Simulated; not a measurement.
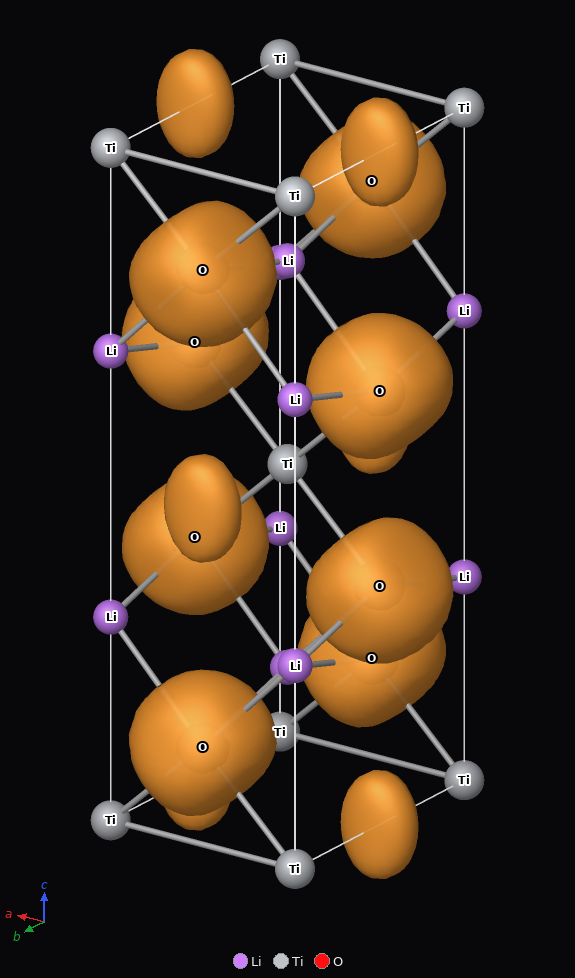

Li2TiO2. Isosurface of the ELF at 0.65 (orange), seen at an oblique angle. Only the valence region is drawn (cores and ρ < 0.01 e/Å³ removed). Sticks mark near contacts.

Space group Immm; a generated structure, not necessarily the stable one; changed on purpose from its base cell (volume × 0.97, shape and atoms relaxed); computed pressure about 3 GPa in this cell; computed without spin polarisation.

Computed with DFT PBE, scalar-relativistic, plane waves, PAW.

Question: What do the ELF domains correspond to?

Answer: The ELF exceeds this value in four regions wrapped around O (the valence shell of each) and two pockets between the atoms, centred on no nucleus (multi-centre or interstitial), counted in one cell of 10 atoms. Regions shared between cells count once.

Values along some short contacts:
Li–O (1.95 Å): the ELF peaks at about 0.80 in the valence shell of O, 0.6 Å from its nucleus, and is about 0.55 at the midpoint. Ti–O (1.99 Å): the ELF peaks at about 0.80 in the valence shell of O, 0.6 Å from its nucleus, and is about 0.20 at the midpoint (no shared electron pair shows on this line).

Time and hardware: the PBE fixed-volume relaxation behind this (5 atoms in its input) took 3 min of wall time on one thread of Arm Neoverse V1, with a peak memory of 0.66 GiB. Launch command: `dft run input.yaml --threads 1 --pin off --max-ram 2560MiB --backend cpu --events-out ev --progress --plain --runs-dir out`. The host was shared, and the program was a development build.
